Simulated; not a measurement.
**C₂H₅AsCu···H (Cu(AsH3)(vinyl)) (charge −1, doublet): density, localisation and related maps**

```xyz
10

Cu   -0.2095   -0.3210    0.1128
As    0.1832   -0.3032    2.4758
H     1.1255   -0.2119    4.1273
H    -0.5345   -1.5316    3.0174
H    -0.8282    0.6740    3.0575
C    -0.1218   -0.2870   -1.8165
C     0.1594    0.7544   -2.6266
H    -0.3458   -1.2097   -2.3874
H     0.4065    1.7494   -2.2326
H     0.1653    0.6866   -3.7278
```

Geometry: PBE0-D4/def2-SVPD; the highest occupied orbital lies above zero, a sign that basis and functional describe the outermost electron poorly.

Theory: UKS PBE0-D4/def2-TZVPD.

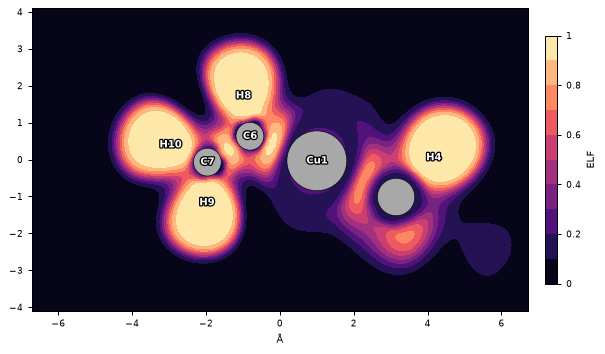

Figure 1. Electron localisation function on the plane of atoms C6, C7 and H10. Grey discs cover the atomic cores.

### Describe what can be read from this map.

The section cuts through Cu, H and C sites. C–C (1.35 Å): the ELF peaks at about 0.95 between the atoms: a covalent bond. C–Cu (1.93 Å): the ELF peaks at about 0.90 in the valence shell of C, 0.6 Å from its nucleus, and is about 0.35 at the midpoint. C–H (1.10 Å): the ELF climbs to about 1 towards the hydrogen, as it does in any bond to H; a covalent bond by its length.

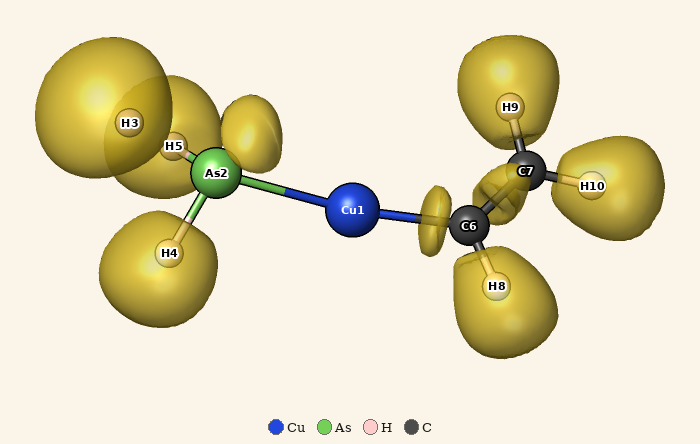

Figure 2. Isosurface of the electron localisation function at 0.8 (yellow), seen at a tilt. Core shells and regions of very low density are left out.

### Where are the electrons localised?

The ELF exceeds this value in one region between bonded C–C atoms (shared pairs), six regions around hydrogen nuclei, one lobe of the valence shell of C pointing towards Cu (polar bonds) and one lobe on As, pointing away from the bonds (non-bonding electrons). Profiles from the grid: As2···H3 (1.90 Å): the ELF climbs to about 1 towards the hydrogen.

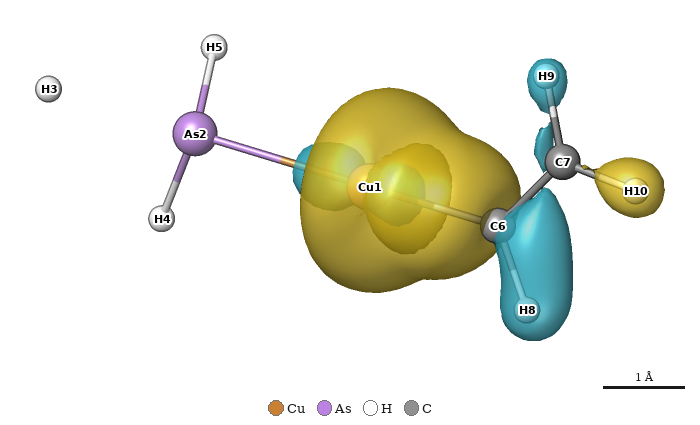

Figure 3. The HOMO (β) at ±0.15 Å⁻³ᐟ² (yellow and cyan are the two phases), seen at a tilt.

### What is the character of this orbital?

By Hirshfeld shares it lies mainly on Cu1 (about 65 %) and C6 (about 20 %). Its energy is −1.85 eV.

Cost: the PBE0-D4/def2-TZVPD single point behind this (10 atoms in its input) needed 12 s (wall time) on 4 threads of Arm Neoverse V2. Launch command: `dft run in.yaml --threads 4 --pin off --events-out ev --progress --plain --max-ram 3916MiB`. The host was shared with other jobs. The program was a development build.
